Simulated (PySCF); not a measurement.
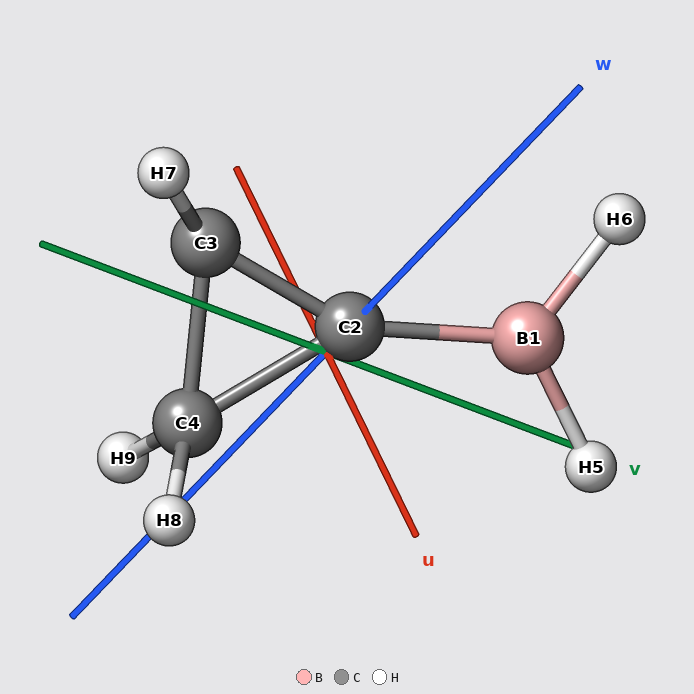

The lines u, v and w are the principal axes of the g tensor. The species has charge −1 and is a spin doublet. The computed structure is the end point of a GFN2-xTB optimisation. No frequency run is at hand to confirm it as a minimum. Level of theory: UKS B3LYP, pcH-1 on B C H, non-relativistic, mean-field spin-orbit, GIAO (PySCF 2.14.0).

Along which axis does g lie farthest from the free-electron value?

Answer. Along w: the shift is 448 ppm.

Give the principal values and shifts.

```tsv
axis	g	shift (ppm)
u	2.00220	−122
v	2.00259	271
w	2.00277	448
```

The geometry is semi-empirical. Around B such bond lengths and angles can be off by a tenth of an ångström or more and by several degrees, and values that hang on the shape move with them.

Timing: the PySCF run behind this (9 atoms in its input) needed 11 s of wall time on one thread of Arm Neoverse V1, with a peak memory of 0.52 GiB. The host was shared with other jobs, which can slow a run.
